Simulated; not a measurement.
# The stack of Sc2CCl2 MXene under 2H-WSSe, shifted by two thirds of the diagonal between two gates, part 4 of 5

Wanted: Fermi level and gate voltage of the stack of Sc2CCl2 MXene under 2H-WSSe, shifted by two thirds of the diagonal as it is charged.

Plane-wave DFT, LDA, built-in PAW.

So far, potential beyond the upper barrier and gate, less the barrier, from the Fermi level (eV): step 3 (gated layer, added electrons 0, start network) 5.64; step 4 (gated layer, added electrons 3×10¹³ per cm²) 4.73; step 11 (relaxing the charged layer, added electrons -15×10¹³ per cm²) 9.99.

## Step 12: Relaxing the charged layer, added electrons 15×10¹³ per cm²

Contents of input.yaml:

```yaml
crystal:
  lattice:
    - [3.28887847, 0.0, 0.0]
    - [-1.644439235, 2.848252305, 0.0]
    - [0.0, 0.0, 54.7023604581]
  atoms:
    - { symbol: Cl, position: [0.3333333333, 0.6666666667, 0.3902939438] }
    - { symbol: Sc, position: [0.6666666667, 0.3333333333, 0.4206534002] }
    - { symbol: C, position: [0.0, 0.0, 0.4431434334] }
    - { symbol: Sc, position: [0.3333333333, 0.6666666667, 0.4655209456] }
    - { symbol: Cl, position: [0.6666666667, 0.3333333333, 0.4960327471] }
    - { symbol: Se, position: [0.0, 0.0, 0.5521322175] }
    - { symbol: W, position: [0.6666666667, 0.3333333333, 0.5825180405] }
    - { symbol: S, position: [0.0, 0.0, 0.6097060562] }
  periodic: [true, true, false]
  symmetry: { detect: true }
total_charge: -0.140514
kpoints:
  mp_grid: { grid: [18, 18, 1] }
hamiltonian:
  xc: lda
scf:
  occupations: { method: fermi_dirac, width: 0.05 }
  convergence: { dr2_threshold: 1.0e-09 }
relax:
  f_tol: 0.003
  max_steps: 50
  constraints: [{ site: 4, fix: z }]
external_charges:
  - { charge: 0, barrier: 10, axis: 3, height: 35.852, sigma: 0.25 }
  - { charge: 0.070257, axis: 3, height: 37.352, sigma: 0.33 }
  - { charge: 0, barrier: 10, axis: 3, height: 18.85, sigma: 0.25 }
  - { charge: 0.070257, axis: 3, height: 17.35, sigma: 0.33 }
output:
  write_potential: true
  write_density: true
  volumetric_format: npy
```

Run with:

```sh
$ dft run input.yaml --threads 4 --pin off --max-ram 12288MiB --backend cpu --events-out ev --progress --plain --runs-dir out
```

Numbers of over 12 decimals in the logs are rounded to 6 here.

The program printed:

```text
[...]
Crystal: 8 atoms, lattice volume = 512.427 Å³
Basis set: ecut = 420 eV, 10167 PW (Γ)
Bands: 47, of which v1, the nominal top of the filled ones, is band 38 counted from 1 (37 counted from 0)
Symmetry: 6 space group operations
[...]
k-points: 37 of 324 (time reversal used)
[...]
SCF iter   1: F=—  HF=-22908.582199 eV  |F-HF|=—  |Δ(HF+E_count)|=         —  Δρ=4.46e-2  dr2=1.03e2  ethr=3.10e-3  ⟨swp⟩=12.8  Hψ=11704  notcnv=0  defer=4
[...]
SCF iter  27: F=-22902.374062 eV  HF=-22902.374062 eV  |F-HF|=1.42e-10  |Δ(HF+E_count)|=  1.96e-10  Δρ=1.22e-7  dr2=2.21e-10  ethr=1.31e-12  ⟨swp⟩=11.1  Hψ=12414  notcnv=0
SCF 1 converged in 27 iterations: F = -22902.374062 eV  dr2 = 2.21e-10
[...]
relax step   1: F+E_penalty+E_count = -22902.37406163 eV  Δ(F+E_penalty+E_count) = +0.000e0 eV  max|allowed force component| = 4.383e-1 eV/Å  Δτ_max = 0.0000 Å  (27 SCF iters, accepted)
[...]
SCF iter  11: F=-22902.385065 eV  HF=-22902.385065 eV  |F-HF|=2.91e-11  |Δ(HF+E_count)|=   3.23e-9  Δρ=3.91e-7  dr2=8.99e-10  ethr=1.31e-12  ⟨swp⟩=14.8  Hψ=16092  notcnv=0
SCF 2 converged in 11 iterations: F = -22902.385065 eV  dr2 = 8.99e-10
relax step   2: F+E_penalty+E_count = -22902.38506546 eV  Δ(F+E_penalty+E_count) = -1.100e-2 eV  max|allowed force component| = 2.565e-1 eV/Å  Δτ_max = 0.1920 Å  (11 SCF iters, accepted)
SCF iter   1: F=—  HF=-22902.389953 eV  |F-HF|=—  |Δ(HF+E_count)|=         —  Δρ=1.44e-3  dr2=7.84e-3  ethr=1.02e-4  ⟨swp⟩=6.0  Hψ=4623  notcnv=0  defer=69
[...]
SCF iter  10: F=-22902.388476 eV  HF=-22902.388476 eV  |F-HF|=2.26e-10  |Δ(HF+E_count)|=  4.33e-10  Δρ=3.91e-7  dr2=7.32e-10  ethr=1.31e-12  ⟨swp⟩=12.5  Hψ=17797  notcnv=0
SCF 3 converged in 10 iterations: F = -22902.388476 eV  dr2 = 7.32e-10
relax step   3: F+E_penalty+E_count = -22902.38847554 eV  Δ(F+E_penalty+E_count) = -3.410e-3 eV  max|allowed force component| = 2.677e-2 eV/Å  Δτ_max = 0.0415 Å  (10 SCF iters, accepted)
[...]
relax step   4: F+E_penalty+E_count = -22902.38851584 eV  Δ(F+E_penalty+E_count) = -4.030e-5 eV  max|allowed force component| = 1.754e-2 eV/Å  Δτ_max = 0.0101 Å  (10 SCF iters, accepted)
[...]
relax step   5: F+E_penalty+E_count = -22902.38855901 eV  Δ(F+E_penalty+E_count) = -4.317e-5 eV  max|allowed force component| = 4.462e-3 eV/Å  Δτ_max = 0.0037 Å  (9 SCF iters, accepted)
[...]
relax step   6: F+E_penalty+E_count = -22902.38855994 eV  Δ(F+E_penalty+E_count) = -9.287e-7 eV  max|allowed force component| = 3.031e-3 eV/Å  Δτ_max = 0.0013 Å  (7 SCF iters, accepted)
SCF iter   1: F=—  HF=-22902.388560 eV  |F-HF|=—  |Δ(HF+E_count)|=         —  Δρ=6.04e-6  dr2=4.78e-7  ethr=1.78e-9  ⟨swp⟩=3.2  Hψ=3568  notcnv=0  defer=68
[...]
SCF iter   6: F=-22902.388560 eV  HF=-22902.388560 eV  |F-HF|=4.73e-11  |Δ(HF+E_count)|=  3.53e-10  Δρ=1.69e-7  dr2=2.02e-10  ethr=1.31e-12  ⟨swp⟩=12.1  Hψ=16492  notcnv=0
SCF 7 converged in 6 iterations: F = -22902.388560 eV  dr2 = 2.02e-10
relax step   7: F+E_penalty+E_count = -22902.38856020 eV  Δ(F+E_penalty+E_count) = -2.583e-7 eV  max|allowed force component| = 1.878e-3 eV/Å  Δτ_max = 0.0002 Å  (6 SCF iters, accepted)
[...]
SCF converged after 6 iterations
Free energy (F): -22902.388560 eV
[...]
Internal energy: -22902.381322 eV  (E = F + TS)
E sigma→0 (E₀):  -22902.384941 eV
Entropy (-TS):   -0.007239 eV (-0.905 meV/atom)
Fermi energy:    -0.444797 eV
[...]
--- Forces (eV/Å), atoms and charges each counted from 1 ---
  atom   1  Cl     0.00000000     0.00000000     0.00007190
  atom   2  Sc    -0.00000000    -0.00000000     0.00050681
  atom   3  C      0.00000000     0.00000000    -0.00187842
  atom   4  Sc     0.00000000     0.00000000     0.00147978
  atom   5  Cl    -0.00000000    -0.00000000     0.00325273
  atom   6  Se    -0.00000000    -0.00000000    -0.00013224
  atom   7  W      0.00000000     0.00000000    -0.00002434
  atom   8  S      0.00000000    -0.00000000     0.00005681
  external charge   1     0.00000000     0.00000000     0.08702718
  external charge   2     0.00000000     0.00000000    -0.04766227
  external charge   3     0.00000000     0.00000000    -0.08849835
  external charge   4     0.00000000     0.00000000     0.04766608
  max |Σ_I F_I| component, the external charges' with the atoms': 1.87e-3 eV/Å
--- Band table (eV; the first three rows and the last of 37) ---
  k-point 0: bands = [... 34 lower, -2.4596, -1.6223, -1.2563, -1.2563, 0.9663, 0.9663, 1.3267, 1.3267, ... 5 higher]
  k-point 1: bands = [... 34 lower, -2.4304, -1.6733, -1.3711, -1.2856, 0.8925, 1.0448, 1.1581, 1.2814, ... 5 higher]
  k-point 2: bands = [... 34 lower, -2.3922, -1.8383, -1.6377, -1.3556, 0.7592, 0.8565, 1.0418, 1.0689, ... 5 higher]
  k-point 36: bands = [... 34 lower, -2.8624, -2.8558, -1.9802, -1.9115, -0.4471, 1.3730, 1.6293, 1.9454, ... 5 higher]
--- Relaxed structure (7 steps of the walk, 7 accepted, 0 SCFs on fresh bases) ---
  F+E_penalty+E_count = -22902.38856020 eV   max|allowed force component| = 1.878e-3 eV/Å
  cell:  # Å, volume = 512.4274 Å³
    - [3.288878, 0.0, 0.0]
    - [-1.644439, 2.848252, 0.0]
    - [0.0, 0.0, 54.7023604581]
  atoms:
    - { symbol: Cl, position: [0.333333, 0.666667, 0.390043] }
    - { symbol: Sc, position: [0.666667, 0.333333, 0.420842] }
[...]
- { symbol: Sc, position: [0.333333, 0.666667, 0.465312] }
    - { symbol: Cl, position: [0.666667, 0.333333, 0.496033] }
[...]
- { symbol: W, position: [0.666667, 0.333333, 0.579744] }
[...]
```

Elapsed: 4 min, on 4 threads of Arm Neoverse V1, shared host; peak memory 1.3 GiB; 16 min of CPU time.

Step by step:

```tsv
step	energy less that of the first step (eV)	largest force component (eV/Å)
1	0.0000	0.4383
2	-0.0110	0.2565
3	-0.0144	0.0268
4	-0.0145	0.0175
5	-0.0145	0.0045
6	-0.0145	0.0030
7	-0.0145	0.0019
```

The run keeps the 6 symmetry operations that it works with, so distortions that break them were not tested.

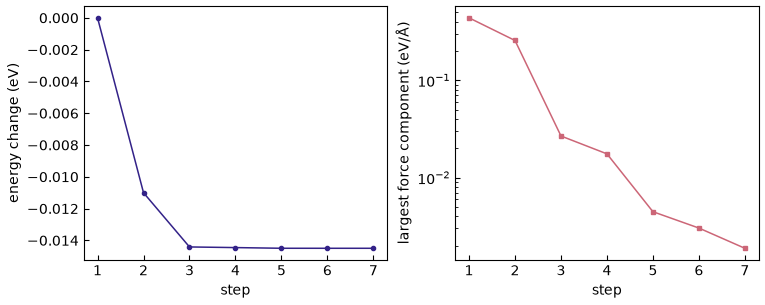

Energy and largest force along the relaxation.

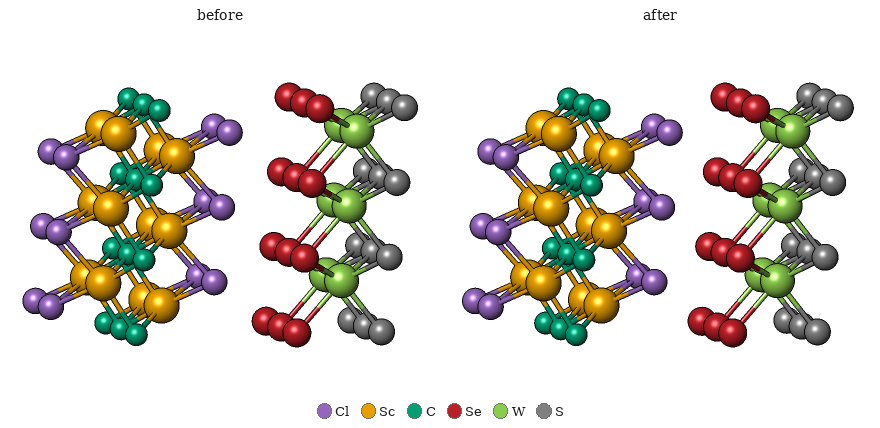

The structure before and after the relaxation, drawn at the same scale. Bonds to atoms that aren't drawn are left out.

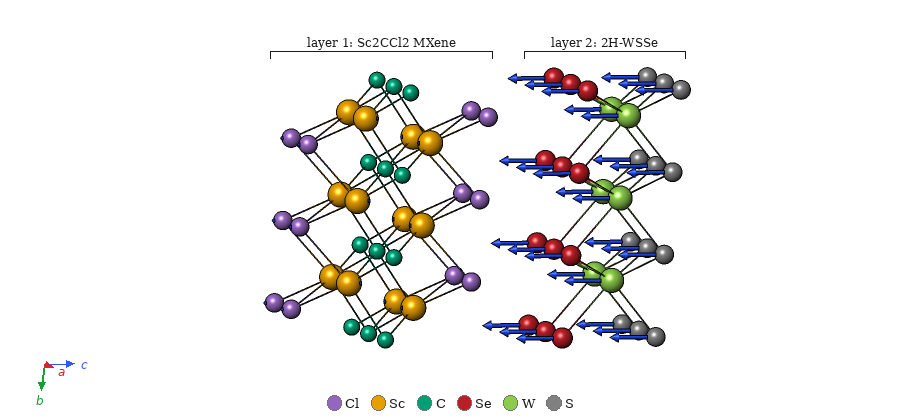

Displacements in the relaxation, exaggerated; the longest in the cell stands for 0.15 Å. Bonds to atoms that aren't drawn are left out. 2×3×1 cells are drawn. Some periodic images of atoms are drawn too.

The atoms that moved most (Å):

```tsv
atom	dx	dy	dz	length
S8	0.000	0.000	-0.155	0.155
Se6	0.000	0.000	-0.153	0.153
W7	0.000	0.000	-0.152	0.152
Cl1	0.000	0.000	-0.014	0.014
Sc4	0.000	0.000	-0.011	0.011
Sc2	0.000	0.000	0.010	0.010
C3	0.000	0.000	-0.006	0.006
```

Final coordinates:

```cif
data_structure
_symmetry_space_group_name_H-M 'P 1'
_symmetry_Int_Tables_number 1
_cell_length_a 3.2889
_cell_length_b 3.2889
_cell_length_c 54.7024
_cell_angle_alpha 90.000
_cell_angle_beta 90.000
_cell_angle_gamma 120.000
_cell_volume 512.43
loop_
_atom_site_label
_atom_site_type_symbol
_atom_site_fract_x
_atom_site_fract_y
_atom_site_fract_z
_atom_site_occupancy
Cl1 Cl 0.33333 0.66667 0.39004 1
Sc2 Sc 0.66667 0.33333 0.42084 1
C3 C 0.00000 0.00000 0.44304 1
Sc4 Sc 0.33333 0.66667 0.46531 1
Cl5 Cl 0.66667 0.33333 0.49603 1
Se6 Se 0.00000 0.00000 0.54934 1
W7 W 0.66667 0.33333 0.57974 1
S8 S 0.00000 0.00000 0.60687 1
```

This step gave:

* energy at zero smearing: -22902.3849 eV
* potential beyond the upper barrier and gate, less the barrier, from the Fermi level: 0.1974 eV

The relaxation took 7 steps and lowered the energy by 0.014 eV; the largest force on the free atoms ends at 0.0019 eV/Å.

## Step 13: The same run with other settings

A run with a changed input: it repeats the earlier run at 3 × 10¹³ added electrons per cm² with scf.eigensolver.kind to davidson and basis.precision to f64.

input.yaml, the sections that differ from step 12:

```yaml
total_charge: -0.028102
kpoints:
  mp_grid: { grid: [54, 54, 1] }
  band_path:
    path: [[0, 0, 0], [0.5, 0, 0], [0.33333333, 0.33333333, 0], [0, 0, 0]]
    npoints: 16
scf:
  occupations: { method: fermi_dirac, width: 0.02585 }
  convergence: { dr2_threshold: 1.0e-10 }
  eigensolver: { kind: davidson }
output:
  forces: true
  eigenvalues: true
  write_potential: true
  write_density: true
  volumetric_format: npy
external_charges:
  - { charge: 0, barrier: 10, axis: 3, height: 35.852, sigma: 0.25 }
  - { charge: 0.014051, axis: 3, height: 37.352, sigma: 0.33 }
  - { charge: 0, barrier: 10, axis: 3, height: 18.85, sigma: 0.25 }
  - { charge: 0.014051, axis: 3, height: 17.35, sigma: 0.33 }
basis:
  precision: f64
# crystal, hamiltonian: as in step 12
# relax: removed
```

The program printed:

```text
[...]
Crystal: 8 atoms, lattice volume = 512.427 Å³
Basis set: ecut = 420 eV, 10167 PW (Γ)
Bands: 47, of which v1, the nominal top of the filled ones, is band 38 counted from 1 (37 counted from 0)
Symmetry: 6 space group operations
[...]
k-points: 271 of 2916 (time reversal used)
[...]
SCF iter   1: F=—  HF=-22907.732531 eV  |F-HF|=—  |Δ(HF+E_count)|=         —  Δρ=4.51e-2  dr2=1.06e2  ethr=1.00e-1  ⟨swp⟩=4.0  Hψ=35158  notcnv=0
[...]
SCF iter  10: F=—  HF=-22902.086079 eV  |F-HF|=—  |Δ(HF+E_count)|=   5.76e-4  Δρ=1.91e-4  dr2=6.13e-4  ethr=9.32e-7  ⟨swp⟩=4.3  Hψ=52485  notcnv=0  defer=411
eigensolver tolerance schedule: the retry pair's looser diagonalisation over-reported the residual by 0.16 of it (diagonalisation noise at 0.17 of the residual, at the tolerance the schedule requests for it); recorded, not acted on — ethr = c·dr2/N_el stays at c = 1.0e-1
SCF iter  11: F=—  HF=-22902.086130 eV  |F-HF|=—  |Δ(HF+E_count)|=   5.13e-5  Δρ=8.51e-5  dr2=2.90e-4  ethr=8.06e-7  ⟨swp⟩=4.1  Hψ=25718  notcnv=0  defer=362
[...]
SCF iter  19: F=-22902.086114 eV  HF=-22902.086114 eV  |F-HF|=3.35e-10  |Δ(HF+E_count)|=  1.49e-10  Δρ=5.00e-8  dr2=5.62e-11  ethr=2.43e-12 (applied; sched 1.00e-12)  ⟨swp⟩=7.3  Hψ=25169  notcnv=19
SCF 1 converged in 19 iterations: F = -22902.086114 eV  dr2 = 5.62e-11
[...]
SCF converged after 19 iterations
Free energy (F): -22902.086114 eV
[...]
Internal energy: -22902.084998 eV  (E = F + TS)
E sigma→0 (E₀):  -22902.085556 eV
Entropy (-TS):   -0.001117 eV (-0.140 meV/atom)
Fermi energy:    -4.527607 eV
[...]
--- Forces (eV/Å), atoms and charges each counted from 1 ---
  atom   1  Cl     0.00000000     0.00000000     0.00716678
  atom   2  Sc    -0.00000000    -0.00000000     0.09701308
  atom   3  C     -0.00000000    -0.00000000    -0.04698953
  atom   4  Sc     0.00000000     0.00000000     0.01325497
  atom   5  Cl    -0.00000000    -0.00000000    -0.00777025
  atom   6  Se    -0.00000000    -0.00000000    -0.00388528
  atom   7  W      0.00000000     0.00000000    -0.03365634
  atom   8  S     -0.00000000    -0.00000000    -0.06200138
  external charge   1     0.00000000     0.00000000     0.10156387
  external charge   2     0.00000000     0.00000000    -0.00190527
  external charge   3     0.00000000     0.00000000    -0.06458363
  external charge   4     0.00000000     0.00000000     0.00190606
  max |Σ_I F_I| component, the external charges' with the atoms': 1.13e-4 eV/Å
--- Band table (eV; the first three rows and the last of 271) ---
  k-point 0: bands = [... 34 lower, -6.1135, -5.1208, -5.1208, -4.6119, -2.5965, -2.5688, -2.5688, -2.0054, ... 5 higher]
  k-point 1: bands = [... 34 lower, -6.0956, -5.1363, -5.1247, -4.6159, -2.5950, -2.5737, -2.5621, -2.0148, ... 5 higher]
  k-point 2: bands = [... 34 lower, -6.0548, -5.1813, -5.1363, -4.6281, -2.6160, -2.5628, -2.5420, -2.0415, ... 5 higher]
  k-point 270: bands = [... 34 lower, -6.8090, -6.8074, -5.9321, -4.9138, -3.4443, -2.1789, -1.6323, -1.6283, ... 5 higher]
```

The job ended after 9.6 min (4 threads; peak memory 3 GiB).

This step gave:

```
energy at zero smearing                                                             : -22902.0856 eV
potential beyond the upper barrier and gate, less the barrier, from the Fermi level : 4.731 eV
```

Electronic bands along the path, in eV, zero at the Fermi level:

```tsv
point	band 35	band 36	band 37	band 38	band 39	band 40	band 41	band 42
Γ	-1.59	-0.59	-0.59	-0.08	1.93	1.96	1.96	2.52
M	-1.54	-1.52	-1.16	-0.89	-0.05	2.07	2.48	3.14
K	-2.28	-2.28	-1.40	-0.39	1.08	2.35	2.90	2.90
Γ	-1.59	-0.59	-0.59	-0.08	1.93	1.96	1.96	2.52
```

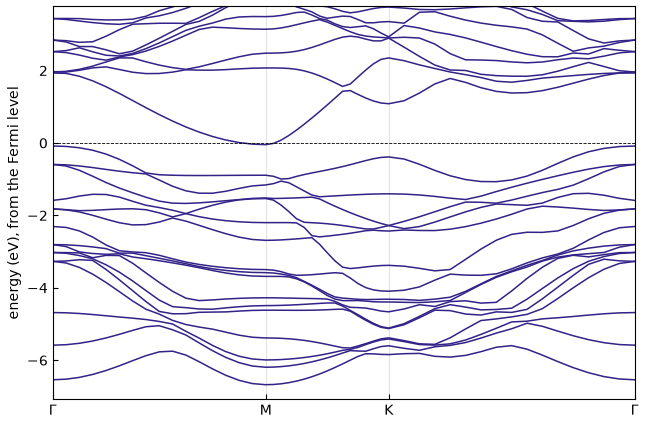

Electronic bands along the path.

Force by atom:

```tsv
atom	x (eV/Å)	y (eV/Å)	z (eV/Å)	size
Cl1	0.0000	0.0000	0.0072	0.0072
Sc2	0.0000	0.0000	0.0970	0.0970
C3	0.0000	0.0000	-0.0470	0.0470
Sc4	0.0000	0.0000	0.0133	0.0133
Cl5	0.0000	0.0000	-0.0078	0.0078
Se6	0.0000	0.0000	-0.0039	0.0039
W7	0.0000	0.0000	-0.0337	0.0337
S8	0.0000	0.0000	-0.0620	0.0620
```

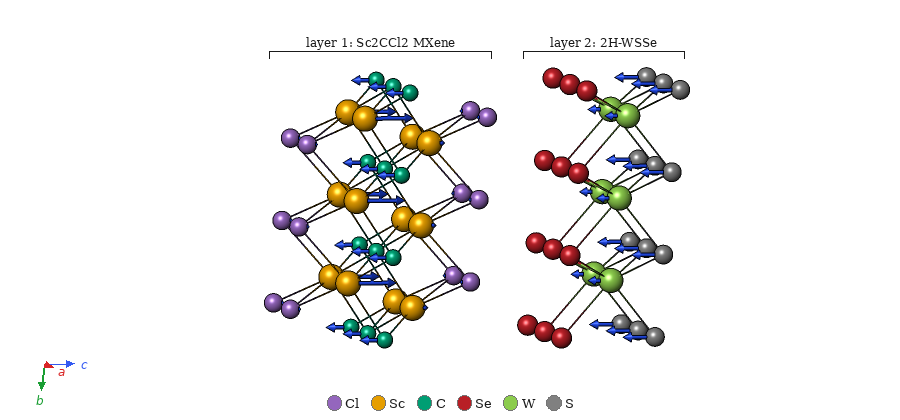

Force as arrows, the longest 0.0970 eV/Å. Bonds to atoms that aren't drawn are left out. 2×3×1 cells are drawn. Some periodic images of atoms are drawn too.

```tsv
quantity	this run	earlier run	difference
potential beyond the upper barrier and gate, less the barrier, from the Fermi level (eV)	4.731	4.731	0
```

Nothing in the table moves by 0.01 in its unit. The run took 19 SCF cycles against 22.

(Part 4 of 5 ends here.)

[Logs are printed without paths, hosts, clocks, repeated set-up lines and the standing remarks that a program may print on its own settings, such as how far it seeks lower states.]

[Hosts, paths, dates, database ids (printed as entryN), source tags and the programs' standing remarks are cut or masked in the printed files.]

[Maps of the electrostatic potential energy from the program leave out the sawtooth potential of an applied field or a dipole correction, so their vacuum need not be flat; planar profiles and work functions include it.]
